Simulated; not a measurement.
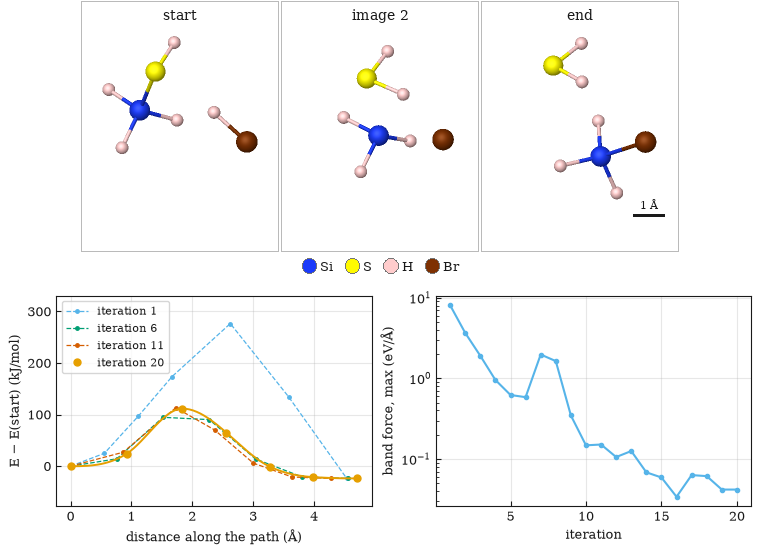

A nudged-elastic-band calculation for SiH$_{5}$SBr, made up of SiH₄S and HBr. Images are numbered from 0 (start) to 6 (end). The plot follows the band through its iterations. Style: ball-and-stick. Shown at a tilt.

These are results of an electronic-structure code, RKS PBE0-D4/def2-SVP, not measurements. Run with 5 movable images; climbing image; force threshold 0.05 eV/Å; iteration limit 60; starting path through a guess of the saddle point.

**How did the profile develop, and is the result final?**

The result is final at these settings. The band converged in 20 iterations. The largest component of the band force went from 8.1 to 0.042 eV/Å. The climbing image converged on the top of the path. Its vibrational analysis gives one imaginary mode (340i cm⁻¹), as a transition state must have. The first iteration put the highest image at 276.6 kJ/mol. Forward barrier 111.7 kJ/mol, backward barrier 135.4 kJ/mol, with image 2 at the top; the reaction energy is −23.7 kJ/mol.

Limits of the set-up: the start holds two separate molecules, 2.4 Å apart at their closest, whose relative position is a soft coordinate.

Wall-clock times: PBE0-D4/def2-SVP vibrational analysis, 39 s; PBE0-D4/def2-SVP path search (8 atoms), 1.8 min. They ran on 2 threads of Intel Xeon 6975P-C (Granite Rapids). This isn't a like-for-like benchmark. The hosts were shared, and the program was a development build.
